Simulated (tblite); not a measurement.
C$_{7}$H$_{17}$GeNO: geometry relaxation (part 1 of 2)

System: C$_{7}$H$_{17}$GeNO, SMILES C[C](C)(CN)[GeH2][C@@H]1CCO1.
Method: GFN2-xTB geometry optimisation, gas phase (tblite 0.8.0).

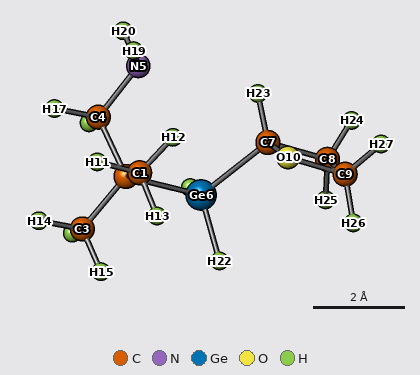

The starting structure (ball-and-stick view, seen on its broad side; atoms are numbered from 1 in the order of the input). Sticks mark near contacts. Bond lengths as drawn: C–C 1.51 to 1.55 Å, C–Ge 1.96 Å, C–H 1.09 to 1.12 Å, C–N 1.46 Å, C–O 1.41 to 1.42 Å, Ge–H 1.54 to 1.55 Å and H–N 1.05 Å.

### Input file
```
{"job": {"xc": "GFN2-xTB", "basis": "xTB", "kind": "relax"}, "charge": 0, "multiplicity": 1}
C     -1.047500    -0.408500     1.710800
C     -1.367900    -0.501600     0.197500
C     -2.186900    -1.776100    -0.047900
C     -2.155800     0.734900    -0.298800
N     -1.415800     1.970100    -0.079100
Ge     0.316500    -0.680500    -0.797500
C      1.651700     0.654400    -0.259900
C      2.996700     0.461500    -0.920200
C      3.456400     0.159600     0.481400
O      2.162600     0.358900     1.024000
H     -1.998900    -0.298300     2.292800
H     -0.409100     0.462700     1.932100
H     -0.533700    -1.317400     2.072500
H     -3.156400    -1.727300     0.496600
H     -1.649700    -2.670100     0.285200
H     -2.419300    -1.879800    -1.123000
H     -3.136100     0.792200     0.234900
H     -2.366900     0.602100    -1.376900
H     -1.543200     2.277800     0.912000
H     -1.859000     2.713100    -0.667100
H      0.026000    -0.521500    -2.304700
H      0.913600    -2.086400    -0.539600
H      1.289600     1.706100    -0.304800
H      3.407800     1.393800    -1.330800
H      3.055900    -0.423500    -1.591100
H      3.776600    -0.890600     0.621400
H      4.172700     0.921000     0.868900
```

The first line tells a small driver script what to run in tblite; the rest is the geometry in Å.

Command:
```bash
OMP_NUM_THREADS=1 python <driver script> task.json out
```

### The program's output
```
step      E/eV     max force
  0    -884.61401    1.394
  1    -884.75387    0.496
  2    -884.80562    0.555
  3    -884.84794    0.378
  4    -884.87467    0.344
  5    -884.89583    0.249
  6    -884.90844    0.242
  7    -884.91758    0.219
  8    -884.92441    0.161
  9    -884.93039    0.155
 10    -884.93607    0.163
 11    -884.94182    0.179
 12    -884.94787    0.202
 13    -884.95425    0.205
 14    -884.96060    0.153
 15    -884.96641    0.183
 16    -884.97123    0.192
 17    -884.97511    0.183
 18    -884.97840    0.140
 19    -884.98146    0.166
 20    -884.98457    0.180
 21    -884.98784    0.139
 22    -884.99125    0.165
 23    -884.99469    0.133
 24    -884.99795    0.165
 25    -885.00088    0.127
 26    -885.00369    0.127
 27    -885.00675    0.122
 28    -885.01029    0.141
 29    -885.01424    0.139
 30    -885.01824    0.131
 31    -885.02197    0.140
 32    -885.02547    0.135
 33    -885.02890    0.143
 34    -885.03236    0.130
 35    -885.03566    0.152
 36    -885.03818    0.150
 37    -885.03967    0.212
 38    -885.04174    0.083
 39    -885.04341    0.071
 40    -885.04467    0.086
 41    -885.04585    0.079
 42    -885.04675    0.074
 43    -885.04770    0.077
 44    -885.04876    0.085
 45    -885.04987    0.101
 46    -885.05093    0.074
 47    -885.05190    0.056
 48    -885.05291    0.071
 49    -885.05404    0.081
 50    -885.05515    0.067
 51    -885.05598    0.062
 52    -885.05653    0.048
 53    -885.05693    0.053
 54    -885.05727    0.046
 55    -885.05753    0.030
 56    -885.05753    0.030
 57    -885.05765    0.026
 58    -885.05793    0.029
 59    -885.05805    0.033
 60    -885.05846    0.040
 61    -885.05879    0.045
 62    -885.05916    0.041
 63    -885.05948    0.047
 64    -885.05980    0.046
 65    -885.06008    0.030
 66    -885.06034    0.036
 67    -885.06064    0.048
 68    -885.06100    0.058
 69    -885.06135    0.050
 70    -885.06162    0.034
 71    -885.06184    0.032
 72    -885.06208    0.038
 73    -885.06240    0.051
 74    -885.06272    0.041
 75    -885.06301    0.036
 76    -885.06327    0.039
 77    -885.06358    0.044
 78    -885.06397    0.053
 79    -885.06438    0.046
 80    -885.06475    0.037
 81    -885.06510    0.036
 82    -885.06548    0.055
 83    -885.06593    0.055
 84    -885.06636    0.059
 85    -885.06670    0.048
 86    -885.06697    0.043
 87    -885.06721    0.043
 88    -885.06742    0.027
 89    -885.06761    0.030
 90    -885.06780    0.032
 91    -885.06800    0.039
 92    -885.06824    0.037
 93    -885.06848    0.033
 94    -885.06869    0.030
 95    -885.06889    0.032
 96    -885.06909    0.031
 97    -885.06930    0.041
 98    -885.06951    0.034
 99    -885.06968    0.030
100    -885.06981    0.026
101    -885.06992    0.025
102    -885.07003    0.028
103    -885.07013    0.021
104    -885.07023    0.018
105    -885.07031    0.019
106    -885.07042    0.027
107    -885.07053    0.027
108    -885.07066    0.034
109    -885.07078    0.030
110    -885.07091    0.025
111    -885.07104    0.028
112    -885.07117    0.025
113    -885.07130    0.030
114    -885.07141    0.021
115    -885.07151    0.020
116    -885.07161    0.022
117    -885.07172    0.030
118    -885.07183    0.030
119    -885.07195    0.023
120    -885.07208    0.024
121    -885.07223    0.035
122    -885.07238    0.037
123    -885.07249    0.026
124    -885.07257    0.020
125    -885.07266    0.020
126    -885.07275    0.021
127    -885.07284    0.021
128    -885.07293    0.018
129    -885.07302    0.020
130    -885.07311    0.019
131    -885.07320    0.019
132    -885.07327    0.018
133    -885.07333    0.018
134    -885.07339    0.019
135    -885.07345    0.019
136    -885.07350    0.013
137    -885.07354    0.014
138    -885.07358    0.015
139    -885.07363    0.020
140    -885.07367    0.015
141    -885.07370    0.010
142    -885.07371    0.008
143    -885.07373    0.013
144    -885.07375    0.014
145    -885.07377    0.015
146    -885.07380    0.020
147    -885.07382    0.018
148    -885.07385    0.016
149    -885.07388    0.015
150    -885.07390    0.012
151    -885.07392    0.016
152    -885.07395    0.014
153    -885.07399    0.016
154    -885.07403    0.014
155    -885.07406    0.015
156    -885.07410    0.018
157    -885.07414    0.015
158    -885.07418    0.013
159    -885.07420    0.010
160    -885.07424    0.013
161    -885.07427    0.019
162    -885.07431    0.018
163    -885.07434    0.014
164    -885.07438    0.015
165    -885.07442    0.018
166    -885.07447    0.024
167    -885.07453    0.024
168    -885.07460    0.017
169    -885.07467    0.020
170    -885.07477    0.026
171    -885.07490    0.031
172    -885.07506    0.023
173    -885.07517    0.016
174    -885.07522    0.017
175    -885.07526    0.019
176    -885.07532    0.015
177    -885.07537    0.015
178    -885.07542    0.016
179    -885.07546    0.021
180    -885.07550    0.021
181    -885.07555    0.013
182    -885.07561    0.020
183    -885.07566    0.023
184    -885.07573    0.020
185    -885.07581    0.019
186    -885.07591    0.023
187    -885.07600    0.023
188    -885.07606    0.033
189    -885.07613    0.020
190    -885.07618    0.013
191    -885.07626    0.018
192    -885.07631    0.023
193    -885.07641    0.025
194    -885.07651    0.023
195    -885.07665    0.026
196    -885.07682    0.031
197    -885.07704    0.044
198    -885.07696    0.111
199    -885.07745    0.043
200    -885.07766    0.031
201    -885.07844    0.045
202    -885.07875    0.049
203    -885.07965    0.064
204    -885.08020    0.059
205    -885.08015    0.131
206    -885.08117    0.060
207    -885.08159    0.047
208    -885.08245    0.079
209    -885.08297    0.084
210    -885.08380    0.059
211    -885.08468    0.059
212    -885.08579    0.055
213    -885.08585    0.111
214    -885.08722    0.058
215    -885.08781    0.058
216    -885.08944    0.068
217    -885.09043    0.083
218    -885.09259    0.105
219    -885.09347    0.055
220    -885.09383    0.099
221    -885.09452    0.043
222    -885.09499    0.042
223    -885.09608    0.045
224    -885.09670    0.056
225    -885.09737    0.059
226    -885.09797    0.063
227    -885.09863    0.040
228    -885.09899    0.037
229    -885.09925    0.032
230    -885.09949    0.032
231    -885.09973    0.032
232    -885.09993    0.029
233    -885.10007    0.023
234    -885.10020    0.035
235    -885.10035    0.029
236    -885.10049    0.030
237    -885.10060    0.018
238    -885.10067    0.017
239    -885.10075    0.018
240    -885.10085    0.017
241    -885.10095    0.018
242    -885.10104    0.018
243    -885.10112    0.018
244    -885.10121    0.021
245    -885.10130    0.016
246    -885.10136    0.014
247    -885.10140    0.013
248    -885.10145    0.018
249    -885.10152    0.022
250    -885.10160    0.020
251    -885.10166    0.013
252    -885.10170    0.010
253    -885.10173    0.011
254    -885.10177    0.013
255    -885.10180    0.011
256    -885.10184    0.013
257    -885.10187    0.013
258    -885.10189    0.011
259    -885.10193    0.011
260    -885.10196    0.013
261    -885.10199    0.011
262    -885.10201    0.010
263    -885.10205    0.012
264    -885.10208    0.014
265    -885.10212    0.013
266    -885.10214    0.009
267    -885.10216    0.010
268    -885.10218    0.010
269    -885.10220    0.011
270    -885.10222    0.010
271    -885.10224    0.010
272    -885.10226    0.010
273    -885.10228    0.010
274    -885.10230    0.010
275    -885.10232    0.008
276    -885.10234    0.008
277    -885.10236    0.010
278    -885.10238    0.008
279    -885.10239    0.007
280    -885.10241    0.008
281    -885.10243    0.008
282    -885.10244    0.009
283    -885.10246    0.008
284    -885.10248    0.008
285    -885.10249    0.007
286    -885.10250    0.009
287    -885.10251    0.008
288    -885.10252    0.006
289    -885.10252    0.006
290    -885.10253    0.006
291    -885.10253    0.006
292    -885.10254    0.005
293    -885.10255    0.005
294    -885.10255    0.007
295    -885.10256    0.009
296    -885.10257    0.007
297    -885.10258    0.005
298    -885.10258    0.004
299    -885.10259    0.005
300    -885.10259    0.006
301    -885.10260    0.005
302    -885.10260    0.004
```

### Trajectory as extended XYZ (Å, eV, eV/Å), 8 of the 12 frames kept, from step=0 to step=302
```
27
Properties=species:S:1:pos:R:3:forces:R:3 step=0 energy=-884.61401
C    -1.0475   -0.4085    1.7108   -0.6020   0.2440   0.1480
C    -1.3679   -0.5016    0.1975   -0.4810  -0.1580   0.7890
C    -2.1869   -1.7761   -0.0479   -0.7730   0.2100  -0.0520
C    -2.1558    0.7349   -0.2988   -0.4120  -0.4570   0.4970
N    -1.4158    1.9701   -0.0791   -0.4370   0.9470   0.0170
Ge    0.3165   -0.6805   -0.7975    0.0050  -0.0900  -0.4280
C     1.6517    0.6544   -0.2599   -0.8640   0.8850  -0.6430
C     2.9967    0.4615   -0.9202    0.2980  -0.0230  -0.7220
C     3.4564    0.1596    0.4814    0.7930  -0.1340   0.6210
O     2.1626    0.3589    1.0240    0.2290  -0.0710   0.5930
H    -1.9989   -0.2983    2.2928    0.7130  -0.1100  -0.4060
H    -0.4091    0.4627    1.9321   -0.2290  -0.4390  -0.1830
H    -0.5337   -1.3174    2.0725   -0.2360   0.4420  -0.3120
H    -3.1564   -1.7273    0.4966    0.5650  -0.0670  -0.2820
H    -1.6497   -2.6701    0.2852   -0.0760   0.2670  -0.0800
H    -2.4193   -1.8798   -1.1230    0.1350  -0.0050   0.4460
H    -3.1361    0.7922    0.2349    0.2040  -0.3040  -0.2810
H    -2.3669    0.6021   -1.3769    0.1920   0.1240   0.3940
H    -1.5432    2.2778    0.9120    0.2320  -0.3760  -1.0310
H    -1.8590    2.7131   -0.6671    0.5450  -0.6640   0.6520
H     0.0260   -0.5215   -2.3047    0.1540  -0.1850   0.2760
H     0.9136   -2.0864   -0.5396   -0.1410   0.4480  -0.1710
H     1.2896    1.7061   -0.3048   -0.0100  -0.5460   0.0130
H     3.4078    1.3938   -1.3308    0.0350  -0.5840  -0.2450
H     3.0559   -0.4235   -1.5911    0.0760   0.8460   0.1030
H     3.7766   -0.8906    0.6214    0.2430   0.5380   0.2080
H     4.1727    0.9210    0.8689   -0.1570  -0.7350   0.0800
27
Properties=species:S:1:pos:R:3:forces:R:3 step=54 energy=-885.05727
C    -1.1763   -0.4607    1.7641    0.0000  -0.0060  -0.0070
C    -1.4797   -0.5450    0.2736    0.0240  -0.0170  -0.0120
C    -2.2489   -1.8231   -0.0292   -0.0040  -0.0010   0.0060
C    -2.2545    0.6792   -0.2030    0.0100  -0.0150   0.0040
N    -1.2846    1.7443   -0.4072    0.0030   0.0210  -0.0100
Ge    0.2337   -0.4783   -0.7974   -0.0060   0.0340   0.0310
C     1.6836    0.7932   -0.2672   -0.0040  -0.0080  -0.0080
C     3.0504    0.5210   -0.8966   -0.0020   0.0070  -0.0040
C     3.4814    0.1716    0.5247    0.0010   0.0000   0.0080
O     2.1921    0.4838    1.0446   -0.0110   0.0070  -0.0060
H    -2.0953   -0.3537    2.3421    0.0000  -0.0110   0.0090
H    -0.5204    0.3793    1.9848   -0.0130   0.0060   0.0040
H    -0.6690   -1.3656    2.0930    0.0140  -0.0040  -0.0140
H    -3.1979   -1.8398    0.5068   -0.0050   0.0020   0.0070
H    -1.6675   -2.6930    0.2714   -0.0040   0.0040   0.0030
H    -2.4524   -1.9012   -1.0964   -0.0050  -0.0100   0.0150
H    -3.0607    0.9453    0.4976   -0.0070   0.0090   0.0200
H    -2.7056    0.4568   -1.1732   -0.0050   0.0040  -0.0100
H    -0.9347    2.0507    0.4955   -0.0110   0.0170   0.0010
H    -1.7079    2.5498   -0.8561   -0.0250   0.0070  -0.0120
H    -0.0691   -0.2945   -2.2655   -0.0030  -0.0020  -0.0250
H     0.8863   -1.8516   -0.7127    0.0120  -0.0160  -0.0190
H     1.3644    1.8365   -0.3229    0.0190  -0.0190   0.0060
H     3.5377    1.3922   -1.3276    0.0250  -0.0100  -0.0110
H     3.0765   -0.3065   -1.6037    0.0020   0.0090   0.0050
H     3.7424   -0.8771    0.6925   -0.0030  -0.0120   0.0000
H     4.2562    0.8131    0.9569   -0.0010   0.0030   0.0200
```

Time and hardware: the GFN2-xTB geometry optimisation behind this (27 atoms in its input) needed 3.3 s on one thread of Arm Neoverse V1. The host was shared with other jobs.
